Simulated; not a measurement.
## Molecular dynamics, with input and output: CH5O (part 1 of 5)

The run: molecular dynamics of CH5O, multiplicity 2. Method and program: UKS PBE0/def2-SVP.

It belongs to a series of runs on one base structure; here: dynamics from the highest image of the converged band. Figures and captions count atoms from 1; the log counts them from 0 in places.

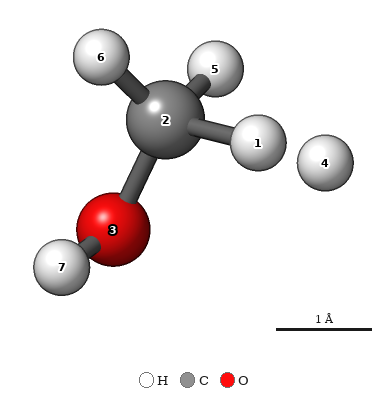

The starting structure (ball-and-stick view, seen at a tilt; atoms are numbered from 1 in the order of the input). Bond lengths as drawn: C–H 1.10 to 1.33 Å, C–O 1.37 Å and H–O 0.96 Å.

Input:
```yaml
crystal:
  periodic: [false, false, false]
  atoms:
    - { symbol: H, position_ang: [-0.869422, -0.330221, -0.480319] }
    - { symbol: C, position_ang: [0.21448, -0.241771, 0.292199] }
    - { symbol: O, position_ang: [1.119126, 0.648495, -0.210381] }
    - { symbol: H, position_ang: [-1.657927, -0.365003, -1.063866] }
    - { symbol: H, position_ang: [0.617588, -1.262423, 0.257213] }
    - { symbol: H, position_ang: [-0.216124, 0.007135, 1.278239] }
    - { symbol: H, position_ang: [0.792279, 1.543788, -0.072886] }
magnetization:
  spin_polarized: true
  initial_magnetization: 1
basis:
  gaussian: { orbitals: def2-SVP }
hamiltonian:
  xc: pbe0
md:
  timestep: 0.5
  n_steps: 200
  ensemble: nve
  temperature: 300.0
  initial_velocities: maxwell_boltzmann
  seed: 8446
```

Run as:
```bash
dft run input.yaml --threads 1 --pin off --max-ram 2048MiB --backend cpu --events-out ev --progress --plain --runs-dir out
```

The program's output:
```
Engine: dft, aarch64-unknown-linux-gnu
Functional definition: PBE0
  parameter a = 0.25
  parameter kappa = 0.804
  parameter beta = 0.06672455060314922
  exchange = (1 - a)*pbe_x(kappa = kappa, mu = beta*pi^2/3) + a*exact_x
  correlation = pbe_c(beta = beta)
579 factors; integrals over basis functions are off by at most 3.8e-4 eV
mean field evaluation 1: about -3153.5521 eV, gradient 2.6e1 eV
mean field evaluation 2: about -3151.8147 eV, gradient 3.3e1 eV
mean field evaluation 4: about -3156.2634 eV, gradient 1.5e0 eV
mean field evaluation 8: about -3156.2901 eV, gradient 2.3e-2 eV
mean field -3156.29010583 eV, -115.9915219789 hartree, gradient 7.1e-5 eV, S^2 0.759053; 0 other end points of the search recorded, 0 dependent functions left out
the calculation of the forces begins
reference -3156.29012794 eV, -115.9915227915 hartree; 10, 9 occupied and 43, 44 virtual orbitals, 579 factors
md step     0: t =     0.00 fs  T =   300.0 K  F+E_penalty+E_count = -3156.29010583 eV  E_kin = 0.193890 eV  conserved = -3156.09621583 eV  (24 SCF iters)
these checks for a lower state are left out or cut short: starts, cluster_reference, orbital_swaps, neighbouring_geometries, increment
579 factors; integrals over basis functions are off by at most 3.7e-4 eV
mean field evaluation 16: about -3156.2683 eV, gradient 6.2e-1 eV
mean field -3156.28426093 eV, -115.9913071828 hartree, gradient 6.5e-5 eV, S^2 0.758958; 0 other end points of the search recorded, 0 dependent functions left out
the calculation of the forces begins
reference -3156.28428302 eV, -115.9913079946 hartree; 10, 9 occupied and 43, 44 virtual orbitals, 579 factors
md step     1: t =     0.50 fs  T =   291.1 K  F+E_penalty+E_count = -3156.28426093 eV  E_kin = 0.188170 eV  conserved = -3156.09609126 eV  (28 SCF iters)
[... from here on the SCF iterations and repeated set-up lines of each step are left out, up to the last step ...]
md step     2: t =     1.00 fs  T =   267.3 K  F+E_penalty+E_count = -3156.26855389 eV  E_kin = 0.172741 eV  conserved = -3156.09581332 eV  (28 SCF iters)
md step     3: t =     1.50 fs  T =   234.8 K  F+E_penalty+E_count = -3156.24728363 eV  E_kin = 0.151783 eV  conserved = -3156.09550068 eV  (27 SCF iters)
md step     4: t =     2.00 fs  T =   201.3 K  F+E_penalty+E_count = -3156.22534630 eV  E_kin = 0.130085 eV  conserved = -3156.09526115 eV  (26 SCF iters)
md step     5: t =     2.50 fs  T =   172.3 K  F+E_penalty+E_count = -3156.20652195 eV  E_kin = 0.111360 eV  conserved = -3156.09516233 eV  (25 SCF iters)
md step     6: t =     3.00 fs  T =   150.3 K  F+E_penalty+E_count = -3156.19238794 eV  E_kin = 0.097169 eV  conserved = -3156.09521864 eV  (24 SCF iters)
md step     7: t =     3.50 fs  T =   134.2 K  F+E_penalty+E_count = -3156.18209159 eV  E_kin = 0.086704 eV  conserved = -3156.09538788 eV  (25 SCF iters)
md step     8: t =     4.00 fs  T =   119.8 K  F+E_penalty+E_count = -3156.17303698 eV  E_kin = 0.077459 eV  conserved = -3156.09557847 eV  (28 SCF iters)
md step     9: t =     4.50 fs  T =   103.2 K  F+E_penalty+E_count = -3156.16234681 eV  E_kin = 0.066672 eV  conserved = -3156.09567448 eV  (27 SCF iters)
md step    10: t =     5.00 fs  T =    82.1 K  F+E_penalty+E_count = -3156.14866890 eV  E_kin = 0.053084 eV  conserved = -3156.09558530 eV  (28 SCF iters)
md step    11: t =     5.50 fs  T =    59.1 K  F+E_penalty+E_count = -3156.13352736 eV  E_kin = 0.038217 eV  conserved = -3156.09531073 eV  (27 SCF iters)
md step    12: t =     6.00 fs  T =    40.6 K  F+E_penalty+E_count = -3156.12124373 eV  E_kin = 0.026268 eV  conserved = -3156.09497562 eV  (24 SCF iters)
md step    13: t =     6.50 fs  T =    34.4 K  F+E_penalty+E_count = -3156.11698365 eV  E_kin = 0.022210 eV  conserved = -3156.09477362 eV  (25 SCF iters)
md step    14: t =     7.00 fs  T =    44.9 K  F+E_penalty+E_count = -3156.12383652 eV  E_kin = 0.029007 eV  conserved = -3156.09482989 eV  (25 SCF iters)
md step    15: t =     7.50 fs  T =    70.9 K  F+E_penalty+E_count = -3156.14095040 eV  E_kin = 0.045848 eV  conserved = -3156.09510217 eV  (24 SCF iters)
md step    16: t =     8.00 fs  T =   106.3 K  F+E_penalty+E_count = -3156.16414473 eV  E_kin = 0.068721 eV  conserved = -3156.09542419 eV  (27 SCF iters)
md step    17: t =     8.50 fs  T =   143.5 K  F+E_penalty+E_count = -3156.18838686 eV  E_kin = 0.092746 eV  conserved = -3156.09564048 eV  (27 SCF iters)
md step    18: t =     9.00 fs  T =   177.1 K  F+E_penalty+E_count = -3156.21018283 eV  E_kin = 0.114486 eV  conserved = -3156.09569720 eV  (26 SCF iters)
md step    19: t =     9.50 fs  T =   205.6 K  F+E_penalty+E_count = -3156.22849111 eV  E_kin = 0.132855 eV  conserved = -3156.09563573 eV  (27 SCF iters)
md step    20: t =    10.00 fs  T =   230.0 K  F+E_penalty+E_count = -3156.24416680 eV  E_kin = 0.148630 eV  conserved = -3156.09553632 eV  (28 SCF iters)
md step    21: t =    10.50 fs  T =   252.6 K  F+E_penalty+E_count = -3156.25873965 eV  E_kin = 0.163269 eV  conserved = -3156.09547086 eV  (26 SCF iters)
md step    22: t =    11.00 fs  T =   275.1 K  F+E_penalty+E_count = -3156.27326374 eV  E_kin = 0.177780 eV  conserved = -3156.09548351 eV  (26 SCF iters)
md step    23: t =    11.50 fs  T =   297.1 K  F+E_penalty+E_count = -3156.28758621 eV  E_kin = 0.191998 eV  conserved = -3156.09558824 eV  (26 SCF iters)
md step    24: t =    12.00 fs  T =   316.2 K  F+E_penalty+E_count = -3156.30011897 eV  E_kin = 0.204352 eV  conserved = -3156.09576701 eV  (27 SCF iters)
md step    25: t =    12.50 fs  T =   328.3 K  F+E_penalty+E_count = -3156.30815138 eV  E_kin = 0.212187 eV  conserved = -3156.09596473 eV  (27 SCF iters)
md step    26: t =    13.00 fs  T =   329.1 K  F+E_penalty+E_count = -3156.30875782 eV  E_kin = 0.212667 eV  conserved = -3156.09609130 eV  (27 SCF iters)
md step    27: t =    13.50 fs  T =   315.9 K  F+E_penalty+E_count = -3156.30021397 eV  E_kin = 0.204162 eV  conserved = -3156.09605152 eV  (26 SCF iters)
md step    28: t =    14.00 fs  T =   290.3 K  F+E_penalty+E_count = -3156.28341591 eV  E_kin = 0.187607 eV  conserved = -3156.09580865 eV  (27 SCF iters)
md step    29: t =    14.50 fs  T =   258.2 K  F+E_penalty+E_count = -3156.26233382 eV  E_kin = 0.166888 eV  conserved = -3156.09544551 eV  (26 SCF iters)
md step    30: t =    15.00 fs  T =   228.3 K  F+E_penalty+E_count = -3156.24267021 eV  E_kin = 0.147527 eV  conserved = -3156.09514346 eV  (26 SCF iters)
md step    31: t =    15.50 fs  T =   207.4 K  F+E_penalty+E_count = -3156.22911388 eV  E_kin = 0.134057 eV  conserved = -3156.09505717 eV  (26 SCF iters)
md step    32: t =    16.00 fs  T =   197.8 K  F+E_penalty+E_count = -3156.22304571 eV  E_kin = 0.127856 eV  conserved = -3156.09518932 eV  (24 SCF iters)
md step    33: t =    16.50 fs  T =   196.6 K  F+E_penalty+E_count = -3156.22248844 eV  E_kin = 0.127088 eV  conserved = -3156.09540016 eV  (28 SCF iters)
md step    34: t =    17.00 fs  T =   199.0 K  F+E_penalty+E_count = -3156.22417203 eV  E_kin = 0.128637 eV  conserved = -3156.09553493 eV  (28 SCF iters)
md step    35: t =    17.50 fs  T =   201.7 K  F+E_penalty+E_count = -3156.22589040 eV  E_kin = 0.130361 eV  conserved = -3156.09552942 eV  (28 SCF iters)
md step    36: t =    18.00 fs  T =   204.5 K  F+E_penalty+E_count = -3156.22756108 eV  E_kin = 0.132144 eV  conserved = -3156.09541740 eV  (27 SCF iters)
md step    37: t =    18.50 fs  T =   209.7 K  F+E_penalty+E_count = -3156.23078597 eV  E_kin = 0.135508 eV  conserved = -3156.09527833 eV  (24 SCF iters)
md step    38: t =    19.00 fs  T =   220.4 K  F+E_penalty+E_count = -3156.23764590 eV  E_kin = 0.142458 eV  conserved = -3156.09518803 eV  (28 SCF iters)
md step    39: t =    19.50 fs  T =   238.8 K  F+E_penalty+E_count = -3156.24949968 eV  E_kin = 0.154307 eV  conserved = -3156.09519303 eV  (25 SCF iters)
md step    40: t =    20.00 fs  T =   264.4 K  F+E_penalty+E_count = -3156.26621709 eV  E_kin = 0.170912 eV  conserved = -3156.09530507 eV  (25 SCF iters)
md step    41: t =    20.50 fs  T =   294.7 K  F+E_penalty+E_count = -3156.28599309 eV  E_kin = 0.190496 eV  conserved = -3156.09549738 eV  (26 SCF iters)
md step    42: t =    21.00 fs  T =   325.1 K  F+E_penalty+E_count = -3156.30579407 eV  E_kin = 0.210089 eV  conserved = -3156.09570515 eV  (27 SCF iters)
md step    43: t =    21.50 fs  T =   350.6 K  F+E_penalty+E_count = -3156.32240745 eV  E_kin = 0.226570 eV  conserved = -3156.09583715 eV  (28 SCF iters)
md step    44: t =    22.00 fs  T =   368.3 K  F+E_penalty+E_count = -3156.33387078 eV  E_kin = 0.238059 eV  conserved = -3156.09581192 eV  (28 SCF iters)
md step    45: t =    22.50 fs  T =   379.2 K  F+E_penalty+E_count = -3156.34068406 eV  E_kin = 0.245065 eV  conserved = -3156.09561856 eV  (28 SCF iters)
md step    46: t =    23.00 fs  T =   387.6 K  F+E_penalty+E_count = -3156.34589045 eV  E_kin = 0.250527 eV  conserved = -3156.09536328 eV  (27 SCF iters)
md step    47: t =    23.50 fs  T =   399.5 K  F+E_penalty+E_count = -3156.35340162 eV  E_kin = 0.258167 eV  conserved = -3156.09523436 eV  (27 SCF iters)
md step    48: t =    24.00 fs  T =   417.5 K  F+E_penalty+E_count = -3156.36517376 eV  E_kin = 0.269804 eV  conserved = -3156.09536987 eV  (26 SCF iters)
md step    49: t =    24.50 fs  T =   438.6 K  F+E_penalty+E_count = -3156.37919132 eV  E_kin = 0.283458 eV  conserved = -3156.09573344 eV  (26 SCF iters)
md step    50: t =    25.00 fs  T =   454.8 K  F+E_penalty+E_count = -3156.39003441 eV  E_kin = 0.293907 eV  conserved = -3156.09612772 eV  (25 SCF iters)
md step    51: t =    25.50 fs  T =   457.2 K  F+E_penalty+E_count = -3156.39182658 eV  E_kin = 0.295492 eV  conserved = -3156.09633435 eV  (26 SCF iters)
md step    52: t =    26.00 fs  T =   441.5 K  F+E_penalty+E_count = -3156.38155065 eV  E_kin = 0.285310 eV  conserved = -3156.09624091 eV  (25 SCF iters)
md step    53: t =    26.50 fs  T =   409.9 K  F+E_penalty+E_count = -3156.36079819 eV  E_kin = 0.264920 eV  conserved = -3156.09587820 eV  (26 SCF iters)
md step    54: t =    27.00 fs  T =   371.2 K  F+E_penalty+E_count = -3156.33532221 eV  E_kin = 0.239937 eV  conserved = -3156.09538504 eV  (26 SCF iters)
md step    55: t =    27.50 fs  T =   337.2 K  F+E_penalty+E_count = -3156.31287860 eV  E_kin = 0.217930 eV  conserved = -3156.09494838 eV  (26 SCF iters)
md step    56: t =    28.00 fs  T =   318.1 K  F+E_penalty+E_count = -3156.30030779 eV  E_kin = 0.205574 eV  conserved = -3156.09473381 eV  (25 SCF iters)
md step    57: t =    28.50 fs  T =   319.0 K  F+E_penalty+E_count = -3156.30096431 eV  E_kin = 0.206145 eV  conserved = -3156.09481935 eV  (24 SCF iters)
md step    58: t =    29.00 fs  T =   337.9 K  F+E_penalty+E_count = -3156.31351795 eV  E_kin = 0.218357 eV  conserved = -3156.09516078 eV  (25 SCF iters)
md step    59: t =    29.50 fs  T =   366.8 K  F+E_penalty+E_count = -3156.33264919 eV  E_kin = 0.237039 eV  conserved = -3156.09561024 eV  (24 SCF iters)
md step    60: t =    30.00 fs  T =   395.1 K  F+E_penalty+E_count = -3156.35135534 eV  E_kin = 0.255378 eV  conserved = -3156.09597748 eV  (26 SCF iters)
md step    61: t =    30.50 fs  T =   414.4 K  F+E_penalty+E_count = -3156.36392136 eV  E_kin = 0.267816 eV  conserved = -3156.09610522 eV  (26 SCF iters)
md step    62: t =    31.00 fs  T =   421.5 K  F+E_penalty+E_count = -3156.36835425 eV  E_kin = 0.272413 eV  conserved = -3156.09594109 eV  (26 SCF iters)
md step    63: t =    31.50 fs  T =   420.2 K  F+E_penalty+E_count = -3156.36715435 eV  E_kin = 0.271573 eV  conserved = -3156.09558111 eV  (25 SCF iters)
md step    64: t =    32.00 fs  T =   418.6 K  F+E_penalty+E_count = -3156.36579708 eV  E_kin = 0.270559 eV  conserved = -3156.09523843 eV  (24 SCF iters)
md step    65: t =    32.50 fs  T =   424.5 K  F+E_penalty+E_count = -3156.36948173 eV  E_kin = 0.274367 eV  conserved = -3156.09511424 eV  (23 SCF iters)
md step    66: t =    33.00 fs  T =   440.7 K  F+E_penalty+E_count = -3156.38010144 eV  E_kin = 0.284845 eV  conserved = -3156.09525622 eV  (24 SCF iters)
md step    67: t =    33.50 fs  T =   464.1 K  F+E_penalty+E_count = -3156.39549449 eV  E_kin = 0.299953 eV  conserved = -3156.09554164 eV  (25 SCF iters)
md step    68: t =    34.00 fs  T =   488.1 K  F+E_penalty+E_count = -3156.41123246 eV  E_kin = 0.315435 eV  conserved = -3156.09579746 eV  (28 SCF iters)
md step    69: t =    34.50 fs  T =   506.4 K  F+E_penalty+E_count = -3156.42323165 eV  E_kin = 0.327306 eV  conserved = -3156.09592523 eV  (28 SCF iters)
md step    70: t =    35.00 fs  T =   515.9 K  F+E_penalty+E_count = -3156.42933423 eV  E_kin = 0.333405 eV  conserved = -3156.09592874 eV  (28 SCF iters)
md step    71: t =    35.50 fs  T =   516.0 K  F+E_penalty+E_count = -3156.42935866 eV  E_kin = 0.333494 eV  conserved = -3156.09586512 eV  (26 SCF iters)
md step    72: t =    36.00 fs  T =   508.3 K  F+E_penalty+E_count = -3156.42427792 eV  E_kin = 0.328489 eV  conserved = -3156.09578853 eV  (26 SCF iters)
md step    73: t =    36.50 fs  T =   494.6 K  F+E_penalty+E_count = -3156.41537112 eV  E_kin = 0.319647 eV  conserved = -3156.09572391 eV  (26 SCF iters)
md step    74: t =    37.00 fs  T =   476.7 K  F+E_penalty+E_count = -3156.40378425 eV  E_kin = 0.308114 eV  conserved = -3156.09567012 eV  (26 SCF iters)
md step    75: t =    37.50 fs  T =   456.3 K  F+E_penalty+E_count = -3156.39049243 eV  E_kin = 0.294876 eV  conserved = -3156.09561679 eV  (26 SCF iters)
md step    76: t =    38.00 fs  T =   434.6 K  F+E_penalty+E_count = -3156.37643772 eV  E_kin = 0.280881 eV  conserved = -3156.09555674 eV  (25 SCF iters)
md step    77: t =    38.50 fs  T =   413.4 K  F+E_penalty+E_count = -3156.36265959 eV  E_kin = 0.267175 eV  conserved = -3156.09548457 eV  (26 SCF iters)
md step    78: t =    39.00 fs  T =   394.6 K  F+E_penalty+E_count = -3156.35041875 eV  E_kin = 0.255030 eV  conserved = -3156.09538869 eV  (25 SCF iters)
md step    79: t =    39.50 fs  T =   380.8 K  F+E_penalty+E_count = -3156.34137729 eV  E_kin = 0.246115 eV  conserved = -3156.09526276 eV  (25 SCF iters)
md step    80: t =    40.00 fs  T =   375.2 K  F+E_penalty+E_count = -3156.33762103 eV  E_kin = 0.242478 eV  conserved = -3156.09514345 eV  (23 SCF iters)
md step    81: t =    40.50 fs  T =   380.4 K  F+E_penalty+E_count = -3156.34100378 eV  E_kin = 0.245880 eV  conserved = -3156.09512399 eV  (24 SCF iters)
md step    82: t =    41.00 fs  T =   396.8 K  F+E_penalty+E_count = -3156.35171752 eV  E_kin = 0.256433 eV  conserved = -3156.09528482 eV  (22 SCF iters)
md step    83: t =    41.50 fs  T =   420.2 K  F+E_penalty+E_count = -3156.36714932 eV  E_kin = 0.271560 eV  conserved = -3156.09558962 eV  (22 SCF iters)
md step    84: t =    42.00 fs  T =   443.5 K  F+E_penalty+E_count = -3156.38248740 eV  E_kin = 0.286609 eV  conserved = -3156.09587871 eV  (27 SCF iters)
md step    85: t =    42.50 fs  T =   459.8 K  F+E_penalty+E_count = -3156.39313022 eV  E_kin = 0.297142 eV  conserved = -3156.09598806 eV  (27 SCF iters)
md step    86: t =    43.00 fs  T =   466.2 K  F+E_penalty+E_count = -3156.39718550 eV  E_kin = 0.301318 eV  conserved = -3156.09586711 eV  (27 SCF iters)
md step    87: t =    43.50 fs  T =   465.3 K  F+E_penalty+E_count = -3156.39630919 eV  E_kin = 0.300716 eV  conserved = -3156.09559322 eV  (27 SCF iters)
md step    88: t =    44.00 fs  T =   463.1 K  F+E_penalty+E_count = -3156.39459582 eV  E_kin = 0.299291 eV  conserved = -3156.09530445 eV  (27 SCF iters)
md step    89: t =    44.50 fs  T =   466.3 K  F+E_penalty+E_count = -3156.39646864 eV  E_kin = 0.301343 eV  conserved = -3156.09512612 eV  (24 SCF iters)
md step    90: t =    45.00 fs  T =   479.0 K  F+E_penalty+E_count = -3156.40469732 eV  E_kin = 0.309566 eV  conserved = -3156.09513092 eV  (24 SCF iters)
md step    91: t =    45.50 fs  T =   501.1 K  F+E_penalty+E_count = -3156.41921211 eV  E_kin = 0.323882 eV  conserved = -3156.09532969 eV  (24 SCF iters)
md step    92: t =    46.00 fs  T =   528.0 K  F+E_penalty+E_count = -3156.43691178 eV  E_kin = 0.341236 eV  conserved = -3156.09567539 eV  (24 SCF iters)
md step    93: t =    46.50 fs  T =   551.4 K  F+E_penalty+E_count = -3156.45242693 eV  E_kin = 0.356358 eV  conserved = -3156.09606927 eV  (26 SCF iters)
md step    94: t =    47.00 fs  T =   562.2 K  F+E_penalty+E_count = -3156.45972390 eV  E_kin = 0.363351 eV  conserved = -3156.09637331 eV  (25 SCF iters)
md step    95: t =    47.50 fs  T =   553.7 K  F+E_penalty+E_count = -3156.45430382 eV  E_kin = 0.357861 eV  conserved = -3156.09644324 eV  (24 SCF iters)
md step    96: t =    48.00 fs  T =   524.8 K  F+E_penalty+E_count = -3156.43540676 eV  E_kin = 0.339208 eV  conserved = -3156.09619834 eV  (25 SCF iters)
md step    97: t =    48.50 fs  T =   481.9 K  F+E_penalty+E_count = -3156.40714960 eV  E_kin = 0.311451 eV  conserved = -3156.09569831 eV  (26 SCF iters)
md step    98: t =    49.00 fs  T =   436.8 K  F+E_penalty+E_count = -3156.37748458 eV  E_kin = 0.282328 eV  conserved = -3156.09515708 eV  (24 SCF iters)
md step    99: t =    49.50 fs  T =   402.3 K  F+E_penalty+E_count = -3156.35487275 eV  E_kin = 0.260036 eV  conserved = -3156.09483670 eV  (24 SCF iters)
md step   100: t =    50.00 fs  T =   386.0 K  F+E_penalty+E_count = -3156.34431929 eV  E_kin = 0.249442 eV  conserved = -3156.09487732 eV  (24 SCF iters)
md step   101: t =    50.50 fs  T =   386.9 K  F+E_penalty+E_count = -3156.34527332 eV  E_kin = 0.250067 eV  conserved = -3156.09520648 eV  (25 SCF iters)
md step   102: t =    51.00 fs  T =   397.7 K  F+E_penalty+E_count = -3156.35267077 eV  E_kin = 0.257056 eV  conserved = -3156.09561520 eV  (26 SCF iters)
md step   103: t =    51.50 fs  T =   408.8 K  F+E_penalty+E_count = -3156.36010617 eV  E_kin = 0.264209 eV  conserved = -3156.09589732 eV  (26 SCF iters)
md step   104: t =    52.00 fs  T =   413.2 K  F+E_penalty+E_count = -3156.36302734 eV  E_kin = 0.267078 eV  conserved = -3156.09594963 eV  (25 SCF iters)
md step   105: t =    52.50 fs  T =   409.4 K  F+E_penalty+E_count = -3156.36040566 eV  E_kin = 0.264618 eV  conserved = -3156.09578730 eV  (26 SCF iters)
md step   106: t =    53.00 fs  T =   400.8 K  F+E_penalty+E_count = -3156.35457125 eV  E_kin = 0.259065 eV  conserved = -3156.09550665 eV  (23 SCF iters)
md step   107: t =    53.50 fs  T =   393.8 K  F+E_penalty+E_count = -3156.34974852 eV  E_kin = 0.254515 eV  conserved = -3156.09523372 eV  (23 SCF iters)
md step   108: t =    54.00 fs  T =   394.6 K  F+E_penalty+E_count = -3156.35008999 eV  E_kin = 0.255010 eV  conserved = -3156.09507952 eV  (23 SCF iters)
md step   109: t =    54.50 fs  T =   406.7 K  F+E_penalty+E_count = -3156.35793593 eV  E_kin = 0.262831 eV  conserved = -3156.09510509 eV  (23 SCF iters)
md step   110: t =    55.00 fs  T =   429.5 K  F+E_penalty+E_count = -3156.37286961 eV  E_kin = 0.277571 eV  conserved = -3156.09529847 eV  (23 SCF iters)
md step   111: t =    55.50 fs  T =   458.5 K  F+E_penalty+E_count = -3156.39192361 eV  E_kin = 0.296351 eV  conserved = -3156.09557284 eV  (26 SCF iters)
md step   112: t =    56.00 fs  T =   487.6 K  F+E_penalty+E_count = -3156.41093234 eV  E_kin = 0.315131 eV  conserved = -3156.09580124 eV  (26 SCF iters)
md step   113: t =    56.50 fs  T =   511.5 K  F+E_penalty+E_count = -3156.42647230 eV  E_kin = 0.330588 eV  conserved = -3156.09588449 eV  (25 SCF iters)
```

Time and hardware: the PBE0/def2-SVP dynamics run behind this (7 atoms in its input) needed 4.6 min on one thread of Arm Neoverse V2, with a peak memory of 0.11 GiB. The host was shared, and the program was a development build.
